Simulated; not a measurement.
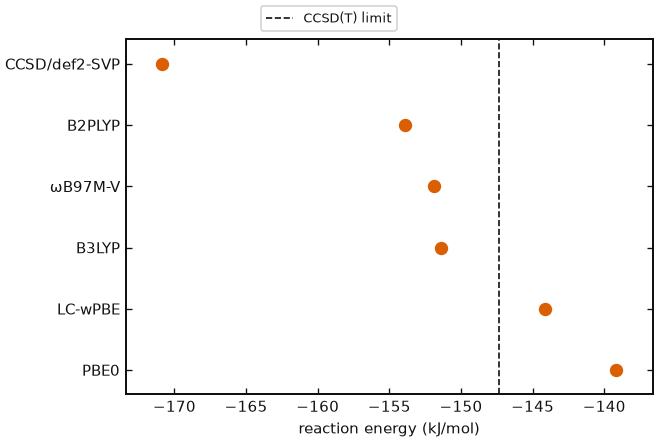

Electronic reaction energy of B₂SiH₆O (B[SiH](B)O) + SiH₄O₄ (O[Si](O)(O)O) → BSiH₅O₄ (BO[Si](O)(O)O) + BSiH₅O (B[SiH2]O) (SMILES in brackets) at several levels (functionals in def2-TZVPP unless a basis is named), isolated molecules at PBE0-D4 triple-zeta geometries, minima by their frequencies, no zero-point or thermal terms. The line is frozen-core CCSD(T) at the basis limit (MP2 extrapolated from triple and quadruple zeta, plus CCSD(T) less MP2 in a smaller set). B2PLYP holds a correlation term that converges slowly with the basis, so part of the distance to the limit is basis error. No dispersion term is added to B2PLYP, B3LYP, LC-wPBE and PBE0. The distance of CCSD/def2-SVP to the limit includes basis error.

Which level comes closest to the line (CCSD(T) limit), and which misses most?

Closest LC-wPBE (−144.1 kJ/mol), against −147.4 kJ/mol; farthest CCSD/def2-SVP (−170.9 kJ/mol).

Give the values.

```
        level  kJ/mol  less CCSD(T) limit
CCSD/def2-SVP  −170.9               −23.5
       B2PLYP  −153.9                −6.6
      ωB97M-V  −151.9                −4.5
        B3LYP  −151.4                −4.0
      LC-wPBE  −144.1                 3.2
         PBE0  −139.2                 8.2
CCSD(T) limit  −147.4                 0.0
```

Caveats: one conformer of each flexible molecule.
